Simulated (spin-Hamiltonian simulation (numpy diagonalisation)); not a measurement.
# Zeeman diagram of tetrahedral Co²⁺

Levels of a spin Hamiltonian for high-spin Co²⁺ in a tetrahedral site with the field along z. Spin S = 3/2; g = 2.2107; D = 4630 MHz; E = 463 MHz.

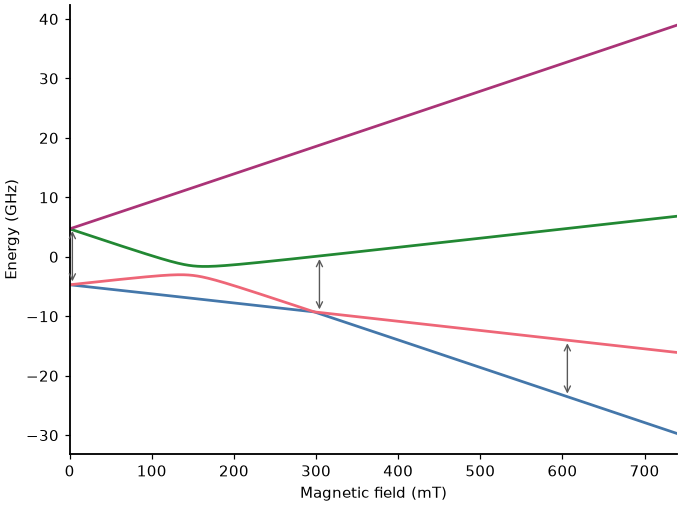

The diagram has 4 levels: 2S + 1 = 4 for the electron spin; the nucleus is left out. At zero field they fall into two groups, 9400 MHz apart. The splitting is the zero-field splitting of the electron spin. Arrows mark the allowed transitions at 9.5 GHz: 3.3 mT, 304.1 mT and 606.0 mT. Levels 1 and 2, counted from below, cross at 298 mT. Levels 2 and 3, counted from below, come closest at 150 mT, where 1600 MHz still part them.

Values given without a source come from calculations.
